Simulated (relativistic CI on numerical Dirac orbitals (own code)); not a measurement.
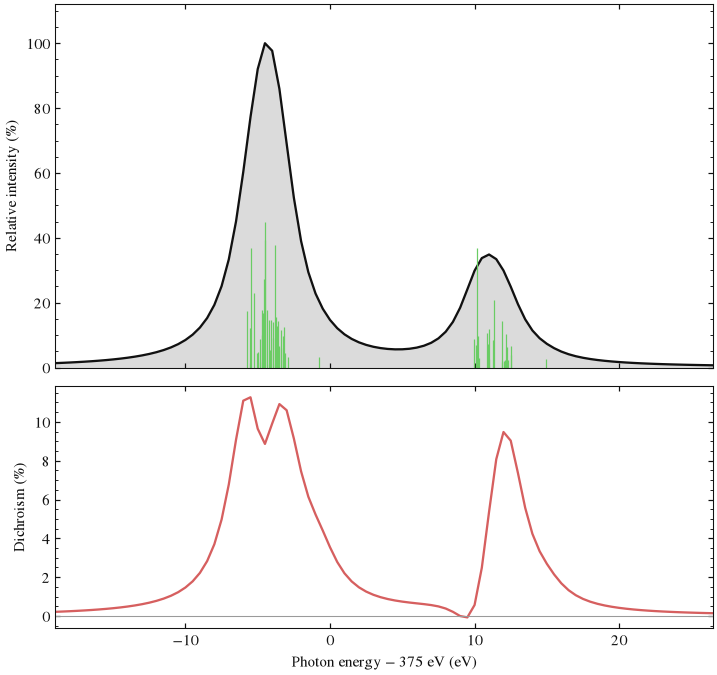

M₂,₃ X-ray absorption of Nb⁴⁺ (niobium, Z = 41), [Kr] 4d, in a field of Oh symmetry with 10Dq = 7,250 cm⁻¹. Sticks are the strongest transitions, on a scale of their own. Multiplet model: relativistic Dirac–Coulomb–Breit theory, one configuration a step, Slater integrals scaled by 0.7, 80 K, Voigt broadening (Lorentzian 3 eV, Gaussian 0.4 eV full widths), computed with a radial Dirac CI code. Dichroism is for the ground state at zero temperature, magnetised by an exchange field of 10 meV on Sz.

Give the peaks, the centroid and the ground-state spin.

The main maxima lie at 370.6 eV (100) and 386.0 eV (35), heights in % of the largest; the centroid is at 374.7 eV. The lower edge holds 0.74 of the intensity (branching ratio, edges parted at 380 eV), and the core spin-orbit splitting of the orbitals is 15.8 eV. The ground state has S = 0.50. The circular dichroism (Δm = −1 less Δm = +1) is largest at 369.5 eV, 11 % of the isotropic maximum; its integrals over the lower and upper edge are 0.038 and 0.016 of the sum over the three polarisations. The magnetised ground state has ⟨Lz⟩ = 0.99 and ⟨Sz⟩ = −0.49.

Known limits: free-ion energies, so absolute edge positions are off by a few eV from solids.
